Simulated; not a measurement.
**Ga2GeSe2: one candidate of a structure search**

The task: take a trial cell of Ga2GeSe2 to zero force and stress.

Computed with an electronic-structure code (DFT PBE, scalar-relativistic, plane waves, PAW, unless a step's input says otherwise).

1 further run of the same task is left out (it didn't finish).

### Step 1. The structure to begin with

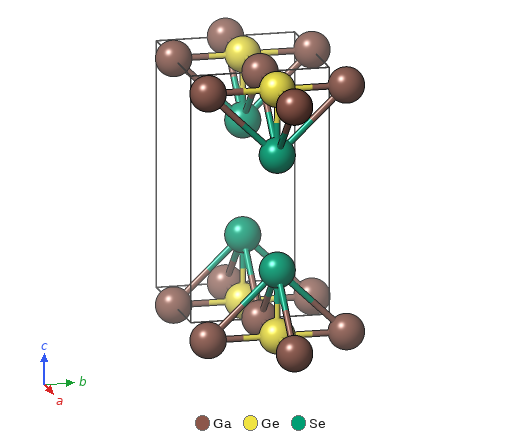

Start, viewed slightly off an axis; gallium brown, germanium yellow, selenium teal. 2×1×1 cells are drawn. Atoms on the faces are drawn again on the opposite ones.

Structure file:

```xyz
5
Lattice="4.0815 0.0000 0.0000 0.0000 4.0815 0.0000 0.0000 0.0000 7.3086" Properties=species:S:1:pos:R:3 pbc="T T T"
Ga    0.0000    2.0408    0.0000
Ga    2.0408    0.0000    0.0000
Ge    2.0408    2.0408    0.0000
Se    2.0408    2.0408    1.9530
Se    2.0408    2.0408    5.3556
```

Recipe of the guess: random cell by space group and Wyckoff sites (P4/mmm, No. 123). Its size is a rough estimate.

### Step 2. The guess as it stands, on a coarse mesh

Contents of input.yaml:

```yaml
crystal:
  lattice:
    - [4.08154172, 0.0, 0.0]
    - [0.0, 4.08154172, 0.0]
    - [0.0, 0.0, 7.3085836]
  atoms:
    - { symbol: Ga, position: [0.0, 0.5, 0.0] }
    - { symbol: Ga, position: [0.5, 0.0, 0.0] }
    - { symbol: Ge, position: [0.5, 0.5, 0.0] }
    - { symbol: Se, position: [0.5, 0.5, 0.26721695] }
    - { symbol: Se, position: [0.5, 0.5, 0.73278305] }
basis:
  ecutwfc: 420
kpoints:
  mp_grid: { grid: [4, 4, 4] }
hamiltonian:
  xc: pbe
scf:
  occupations: { method: gaussian, width: 0.1 }
  lower_state_search: "off"
output:
  forces: true
  stress: true
  eigenvalues: true
```

Started as:

```
$ dft run input.yaml --threads 1 --pin off --max-ram 2048MiB --backend cpu --events-out ev --progress --plain --runs-dir out
```

The log of the run, shortened:

```text
Warning: RAYON_NUM_THREADS=1 ignored (pool sized by the plan → 1); use --threads N
[...]
Pseudopotentials: kind: paw
Pseudopotential: Ga, paw, valence charge 13, recommended cutoff 420 eV (normal), Ga.paw
Pseudopotential: Ge, paw, valence charge 14, recommended cutoff 420 eV (normal), Ge.paw
Pseudopotential: Se, paw, valence charge 16, recommended cutoff 420 eV (normal), Se.paw
Functional definition: PBE
[...]
Crystal: 5 atoms, lattice volume = 121.754 Å³
Basis set: ecut = 420 eV, 2393 PW (Γ), exchange–correlation on 60×60×100 points (8 copies of the dense FFT grid, shifted against one another)
Bands: 44, of which v1, the nominal top of the filled ones, is band 36 counted from 1 (35 counted from 0)
[...]
SCF converged after 9 iterations
Free energy (F): -22786.282832 eV
[...]
E sigma→0 (E₀):  -22786.273996 eV
Entropy (-TS):   -0.017671 eV (-3.534 meV/atom)
Fermi energy:    7.416134 eV
[...]
--- Forces (eV/Å), atoms counted from 1 ---
  atom   1  Ga     0.00000000     0.00000000     0.00000000
  atom   2  Ga    -0.00000000     0.00000000     0.00000000
  atom   3  Ge     0.00000000     0.00000000     0.00000000
  atom   4  Se     0.00000000     0.00000000    13.32113892
  atom   5  Se     0.00000000     0.00000000   -13.32113892
[...]
--- Stress (GPa, compression-positive) ---
       44.231345       0.000000       0.000000
        0.000000      44.231345       0.000000
        0.000000       0.000000      68.030597
  P = ⅓ Tr σ = 52.1644 GPa (521.644 kbar)
--- Band table (eV; the first three rows and the last of 18) ---
[...]
```

It took 8.3 s on 1 thread of Arm Neoverse V1, shared host; peak memory 0.42 GiB.

Read-out: pressure 52.2 GPa, largest force 13.32 eV/Å, gap on this mesh none (metal). A cheap, loose relaxation comes first.

[end of part 1 of 3]
